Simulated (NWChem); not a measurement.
## Single-point calculation of ZnHCl

- system: ZnHCl
- method: B97-D/cc-pVDZ, RKS, dispersion own D2 (NWChem 7.3.0)

The run did not end well.

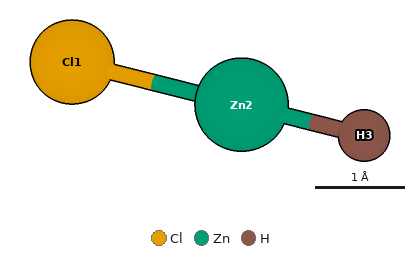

The input geometry (ball-and-stick view, seen at a tilt; atoms are numbered from 1 in the order of the input). Sticks mark near contacts. Bond lengths as drawn: Cl–Zn 2.10 Å and H–Zn 1.52 Å.

### Input
```
start a
memory total 2200 mb

geometry noautosym nocenter noautoz
 Cl    0.016650   -0.615070   -5.620320
 Zn    0.978990   -1.495640   -3.971960
 H     1.675200   -2.132980   -2.780290
end

basis spherical bse
 * library cc-pVDZ
end

dft
 xc becke97-d
 grid fine
 convergence energy 1e-08
 maxiter 100
 mulliken
 noprint "final vectors analysis"
end

task dft energy
```

Run on 1 thread of Intel Xeon (Sapphire Rapids), 16 GiB of memory available, shared host.

Launched with:
```bash
nwchem a.nw > a.out
```

### Log
```
Northwest Computational Chemistry Package (NWChem) 7.3.0
             --------------------------------------------------------

           Job information
           ---------------

    nwchem branch   = 7.3.0
    use scalapack   = T
    input           = a.nw
    prefix          = a.
    data base       = ./a.db
    status          = startup
    nproc           =        1

           Memory information
           ------------------

    heap     =     72089594 doubles =      550.0 Mbytes
    stack    =     72089599 doubles =      550.0 Mbytes
    global   =    144179200 doubles =     1100.0 Mbytes (distinct from heap & stack)
    total    =    288358393 doubles =     2200.0 Mbytes
    verify   = yes
    hardfail = no

           Directory information
           ---------------------

  0 permanent = .
  0 scratch   = .

                                NWChem Input Module
                                -------------------

 Scaling coordinates for geometry "geometry" by  1.889725989
 (inverse scale =  0.529177249)

                             Geometry "geometry" -> ""
                             -------------------------

 Output coordinates in angstroms (scale by  1.889725989 to convert to a.u.)

  No.       Tag          Charge          X              Y              Z
 ---- ---------------- ---------- -------------- -------------- --------------
    1 Cl                  17.0000     0.01665000    -0.61507000    -5.62032000
    2 Zn                  30.0000     0.97899000    -1.49564000    -3.97196000
    3 H                    1.0000     1.67520000    -2.13298000    -2.78029000

      Atomic Mass
      -----------

      Cl                34.968850
      Zn                63.929100
      H                  1.007825

 Effective nuclear repulsion energy (a.u.)     141.3159679072

            Nuclear Dipole moment (a.u.)
            ----------------------------
        X                 Y               Z
 ---------------- ---------------- ----------------
    59.2012412839  -108.5805750504  -410.9861684551

            XYZ format geometry
            -------------------
     3
 geometry
 Cl                    0.01665000    -0.61507000    -5.62032000
 Zn                    0.97899000    -1.49564000    -3.97196000
 H                     1.67520000    -2.13298000    -2.78029000

 ==============================================================================
                                internuclear distances
 ------------------------------------------------------------------------------
       center one      |      center two      | atomic units |  angstroms
 ------------------------------------------------------------------------------
    2 Zn               |   1 Cl               |     3.97229  |     2.10204
    3 H                |   2 Zn               |     2.87275  |     1.52019
 ------------------------------------------------------------------------------
                         number of included internuclear distances:          2
 ==============================================================================

 ==============================================================================
                                 internuclear angles
 ------------------------------------------------------------------------------
        center 1       |       center 2       |       center 3       |  degrees
 ------------------------------------------------------------------------------
    1 Cl               |   2 Zn               |   3 H                |   179.97
 ------------------------------------------------------------------------------
                            number of included internuclear angles:          1
 ==============================================================================

 Summary of "ao basis" -> "" (spherical)
 ------------------------------------------------------------------------------
       Tag                 Description            Shells   Functions and Types
 ---------------- ------------------------------  ------  ---------------------
 *                          cc-pVDZ                   on all atoms

                                 NWChem DFT Module
                                 -----------------

                      Basis "ao basis" -> "ao basis" (spherical)
                      -----
  [basis functions not shown]

 Summary of "ao basis" -> "ao basis" (spherical)
 ------------------------------------------------------------------------------
       Tag                 Description            Shells   Functions and Types
 ---------------- ------------------------------  ------  ---------------------
 Cl                         cc-pVDZ                  8       18   4s3p1d
 Zn                         cc-pVDZ                 15       43   6s5p3d1f
 H                          cc-pVDZ                  3        5   2s1p

 Summary of "ao basis" -> "ao basis" (spherical)
 ------------------------------------------------------------------------------
       Tag                 Description            Shells   Functions and Types
 ---------------- ------------------------------  ------  ---------------------
 Cl                         cc-pVDZ                  8       18   4s3p1d
 Zn                         cc-pVDZ                 15       43   6s5p3d1f
 H                          cc-pVDZ                  3        5   2s1p

  Caching 1-el integrals
  itol2e modified to match energy
  convergence criterion.
  tol_rho modified to match energy
  convergence criterion.

            General Information
            -------------------
          SCF calculation type: DFT
          Wavefunction type:  closed shell.
          No. of atoms     :     3
          No. of electrons :    48
           Alpha electrons :    24
            Beta electrons :    24
          Charge           :     0
          Spin multiplicity:     1
          Use of symmetry is: off; symmetry adaption is: off
          Maximum number of iterations: 100
          AO basis - number of functions:    66
                     number of shells:    26
          Convergence on energy requested:  1.00D-08
          Convergence on density requested:  1.00D-05
          Convergence on gradient requested:  5.00D-04

              XC Information
              --------------
                   Becke 97-D Method XC Functional
                  Becke 1997-D Exchange Functional  1.000
                Becke 1997-D Correlation Potential  1.000

             Grid Information
             ----------------
          Grid used for XC integration:  fine
          Radial quadrature: Mura-Knowles
          Angular quadrature: Lebedev.
          Tag              B.-S. Rad. Rad. Pts. Rad. Cut. Ang. Pts.
          ---              ---------- --------- --------- ---------
          Cl                  1.00      123          10.0       770
          Zn                  1.35      140           8.0       974
          H                   0.35       60          10.0       590
          Grid pruning is: on
          Number of quadrature shells:   323
          Spatial weights used:  Erf1

          Convergence Information
          -----------------------
          Convergence aids based upon iterative change in
          total energy or number of iterations.
          Levelshifting, if invoked, occurs when the
          HOMO/LUMO gap drops below (HL_TOL):  1.00D-02
          DIIS, if invoked, will attempt to extrapolate
          using up to (NFOCK): 10 stored Fock matrices.

                    Damping( 0%)  Levelshifting(0.5)       DIIS
                  --------------- ------------------- ---------------
          dE  on:    start            ASAP                start
          dE off:    2 iters        100 iters           100 iters

      Screening Tolerance Information
      -------------------------------
          Density screening/tol_rho:  1.00D-11
          AO Gaussian exp screening on grid/accAOfunc:  18
          CD Gaussian exp screening on grid/accCDfunc:  20
          XC Gaussian exp screening on grid/accXCfunc:  20
          Schwarz screening/accCoul:  1.00D-09

      Dispersion Parameters
      ---------------------

          s6 scale factor :        1.250000000000
              vdW contrib :       -0.000233754533

      Superposition of Atomic Density Guess
      -------------------------------------

 Sum of atomic energies:       -2237.82096596

      Non-variational initial energy
      ------------------------------

 Total energy =   -2238.073331
 1-e energy   =   -3401.647918
 2-e energy   =    1022.258620
 HOMO         =      -0.400554
 LUMO         =       0.015719

   Time after variat. SCF:     60.8

     ---------------------------------------------
      Total Density - Mulliken Population Analysis
     ---------------------------------------------

    Atom       Charge   Shell Charges
 -----------   ------   -------------------------------------------------------
    1 Cl  17    17.60   2.00  2.01  0.96  0.97  6.00  3.24  2.42  0.01
    2 Zn  30    29.29   2.00  2.00  2.00  0.00  0.90  0.11  6.00  6.00  0.18  0.06  0.05  9.54 -0.00  0.46  0.00
    3 H    1     1.11   0.63  0.47  0.01
   Time prior to 1st pass:     60.8

 Grid_pts file          = ./a.gridpts.0
 Record size in doubles =  12289        No. of grid_pts per rec  =   3070
 Max. records in memory =    114        Max. recs in file   = *********

           Memory utilization after 1st SCF pass:
           Heap Space remaining (MW):       37.13            37126258
          Stack Space remaining (MW):       72.09            72089124

   convergence    iter        energy       DeltaE   RMS-Dens  Diis-err    time
 ---------------- ----- ----------------- --------- --------- ---------  ------
 d= 0,ls=0.0,diis     1  -2241.1181153614 -2.38D+03  1.65D-02  6.26D-01    89.5
```

### Outcome

- outcome: stopped at the time limit
- basis functions: 66
- wall time: 1.7 min
- peak memory: 0.15 GiB

The run was cut off by its time limit, so the output is incomplete.
